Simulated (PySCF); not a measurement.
# C5H8FN: what the fields show

The calculation's input:

```
{"job": {"kind": "uv", "xc": "PBE0", "basis": "def2-SVPD", "nstates": 6, "ntriplets": 2}, "charge": 0, "multiplicity": 1}
C     -2.039348     0.499030     0.138126
C     -0.570204     0.656225    -0.234235
C      0.100995    -0.703428    -0.412878
C      1.566689    -0.562836    -0.832048
F      2.093693    -1.808795    -1.113672
C      2.351417     0.064640     0.218208
N      2.951593     0.557290     1.055138
H     -2.140906    -0.052683     1.069521
H     -2.504179     1.473214     0.263737
H     -2.575313    -0.038997    -0.640487
H     -0.490619     1.226235    -1.163329
H     -0.052250     1.218655     0.546083
H      0.054318    -1.271685     0.519128
H     -0.413490    -1.278491    -1.186078
H      1.663189     0.029617    -1.754781
```

Launched as:

```sh
OMP_NUM_THREADS=1 python probes_run.py task.json out
```

Geometry: GFN2-xTB.

Level of theory: PySCF 2.14.0, PBE0/def2-SVPD, SCF density, gas phase.

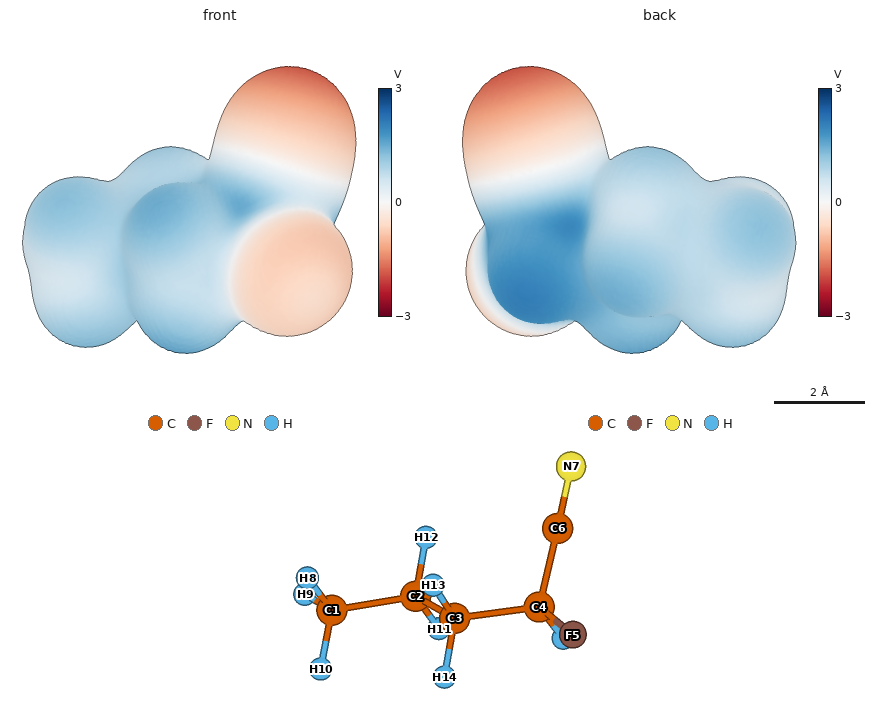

Figure 1. The molecular electrostatic potential painted on the density surface at 0.004 e/bohr³, seen from the front and from behind; the colour scale runs from red (negative) to blue (positive). The bare structure is drawn below in the same view.

Describe the electrostatic potential map.

The most negative region (about −1.8 V) lies over N7, the most positive (about +2.0 V) over H15. N7 is a likely acceptor of a hydrogen bond.

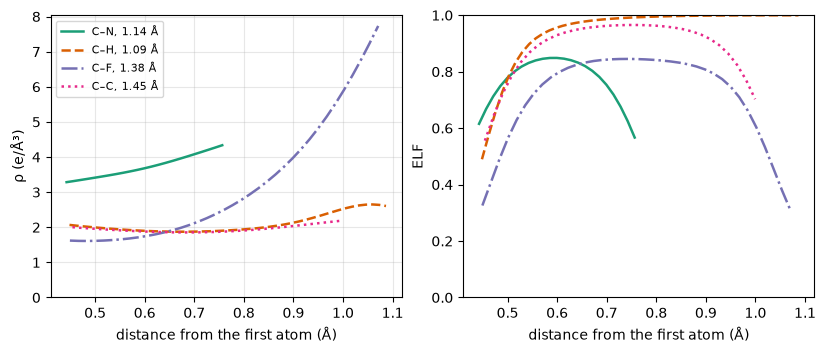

Figure 2. Electron density and electron localisation function along straight lines between neighbouring atoms. The curves leave out the atomic cores.

Compare the contacts.

C–N (1.14 Å): ρ is about 3.6 e/Å³ halfway; the ELF peaks at about 0.85 between the atoms; a short, multiple covalent bond.
C–H (1.09 Å): the density is about 1.9 e/Å³ at the midpoint; the ELF climbs to about 1 towards the hydrogen, as it does in any bond to H (an ordinary covalent bond to hydrogen).
C–F (1.38 Å): ρ is about 2.1 e/Å³ halfway, with its minimum of 1.6 e/Å³ about 0.5 Å from C; the ELF peaks at about 0.85 between the atoms (a polar covalent bond).
C–C (1.45 Å): ρ is about 1.9 e/Å³ halfway; the ELF peaks at about 0.95 between the atoms: localised, covalent bonding.

The TDDFT PBE0/def2-SVPD run behind this (15 atoms in its input) took 35 s of wall time on one thread of Arm Neoverse V1, with a peak memory of 0.84 GiB. The host was shared with other jobs.
